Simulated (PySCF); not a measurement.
Excited-state calculation, with input and output: C4H4F (charge +1)

- system: C4H4F, charge +1, SMILES FC[c+]1cc1
- method: TDA KT3/pcseg-1, vertical, gas phase, core orbitals frozen in the response (PySCF 2.14.0)

The geometry comes from this level: GFN2-xTB. It belongs to a series of runs on one base structure; here: KT3/pcseg-1; 3 states, TDA; grid level 4; guess atom.

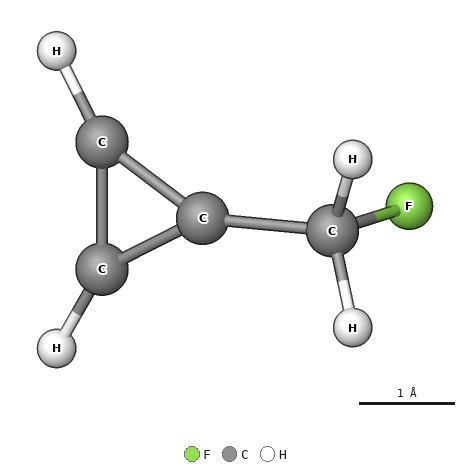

Fig. 1: The structure (ball-and-stick view, seen at a tilt). Bond lengths as drawn: C–C 1.38 to 1.48 Å, C–F 1.37 Å and C–H 1.07 to 1.10 Å.

## The input
```
{"job": {"kind": "uv", "xc": "KT3", "basis": "pcseg-1", "nstates": 3, "ntriplets": 5, "tda": true, "grid": 4, "scf": {"guess": "atom"}}, "charge": 1, "multiplicity": 1}
F      1.682915    -0.680722    -0.992984
C      1.341986     0.015604     0.133025
C     -0.132179     0.066570     0.095429
C     -1.296710     0.629522    -0.400783
C     -1.355542    -0.547505     0.308979
H      1.715287    -0.542695     1.001846
H      1.793320     1.014232     0.062523
H     -1.798818     1.403672    -0.947603
H     -1.936699    -1.352684     0.714389
```

The first line tells a small driver script what to run in PySCF; the rest is the geometry in Å.

Machine: 1 CPU thread, shared host.

Command:
```bash
OMP_NUM_THREADS=1 python <driver script> task.json out
```

## Output
```
final grid: 206104 points
cycle   1  E = -257.7971930870  dE =  1.413e+00  |g| = 7.423e-01  |ddm| = 3.544e+00
cycle   2  E = -257.7522899564  dE =  4.490e-02  |g| = 9.016e-01  |ddm| = 1.623e+00
cycle   3  E = -257.9299995032  dE = -1.777e-01  |g| = 1.921e-01  |ddm| = 1.095e+00
cycle   4  E = -257.9371348295  dE = -7.135e-03  |g| = 3.656e-02  |ddm| = 1.953e-01
cycle   5  E = -257.9374297470  dE = -2.949e-04  |g| = 4.845e-03  |ddm| = 4.452e-02
cycle   6  E = -257.9374345435  dE = -4.796e-06  |g| = 2.117e-03  |ddm| = 7.648e-03
cycle   7  E = -257.9374355107  dE = -9.672e-07  |g| = 1.056e-03  |ddm| = 2.950e-03
cycle   8  E = -257.9374357673  dE = -2.566e-07  |g| = 1.441e-04  |ddm| = 9.916e-04
cycle   9  E = -257.9374357729  dE = -5.536e-09  |g| = 2.211e-05  |ddm| = 1.684e-04
cycle  10  E = -257.9374357730  dE = -1.044e-10  |g| = 1.005e-05  |ddm| = 2.925e-05
converged SCF energy = -257.9374357730

Static polarisability (au): isotropic 34.821, principal 23.397 35.440 45.626

Singlet excitations
state   eV       nm        f      main configurations
  1   4.6324    267.6   0.00030   H->L 1.00
  2   4.7964    258.5   0.00037   H->L+1 1.00
  3   5.3376    232.3   0.00056   H-1->L+1 1.00

Triplet excitations (Tamm-Dancoff, eV): 4.4423 4.7403 4.8057 5.2195 6.3720
```

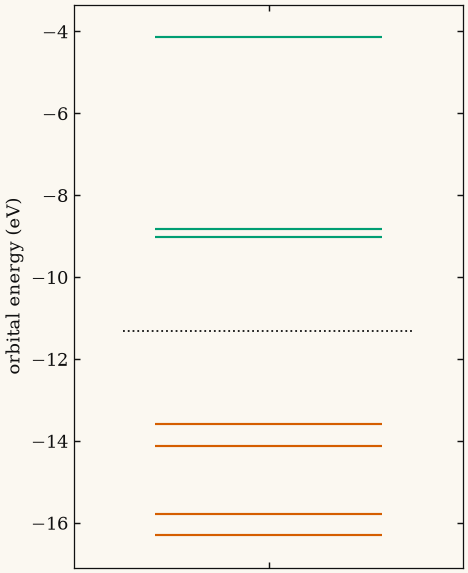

Fig. 2: Orbital energies near the frontier; the dotted line parts filled from empty levels, and levels within 0.02 eV of each other stand side by side. Highest filled −13.59 eV, lowest empty −9.02 eV, 4.57 eV apart.

## Summary

```tsv
quantity	value
outcome	converged
total energy	−257.937436 hartree
HOMO	−13.59 eV
LUMO	−9.02 eV
mean polarisability	34.82 a.u.
lowest singlet excitation	4.63 eV
wall time	15 s
peak memory	0.48 GiB
```

## Remarks

Settings chosen away from the usual ones: KT3/pcseg-1; 3 states, TDA; grid level 4; guess atom.

Hardware used: one thread of Intel Xeon at 2.7 GHz. The machine was shared with other jobs.
